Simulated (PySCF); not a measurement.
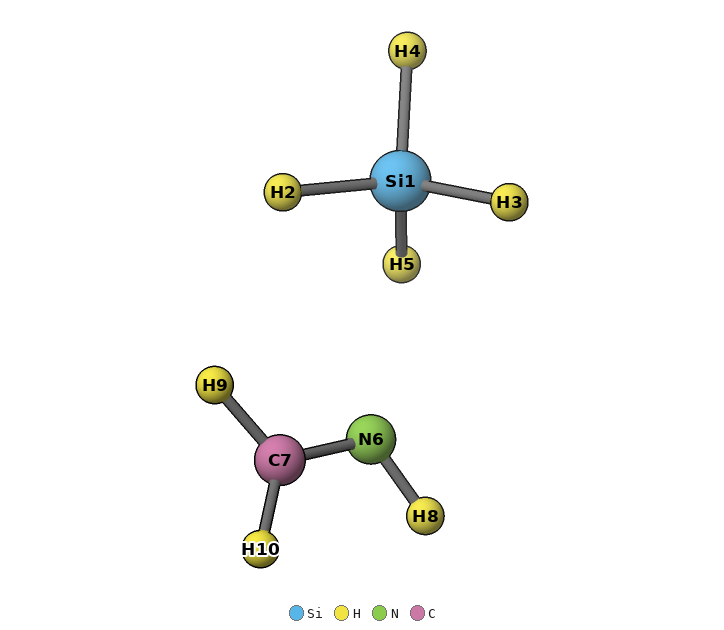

Numbered structure. Computed geometry: PBE0-D4/def2-TZVP optimisation. No frequency run is at hand to confirm it as a minimum.

### Describe the coordination of atom 7.

C7 has 3 neighbours (N6 at 1.26, H9 at 1.09, H10 at 1.10 Å); the arrangement is trigonal planar.

### Describe the coordination of atom 1.

Si1 has 4 neighbours (H2 at 1.49, H3 at 1.48, H4 at 1.49, H5 at 1.48 Å); the arrangement is tetrahedral.

### What is the geometry at N6?

N6 has 2 neighbours (C7 at 1.26, H8 at 1.02 Å); the arrangement is bent.

Timing: the PBE0-D4/def2-TZVP run behind this (10 atoms in its input) took 7.8 min of wall time on 4 threads of Arm Neoverse V2. The host was shared, so the time is rough.
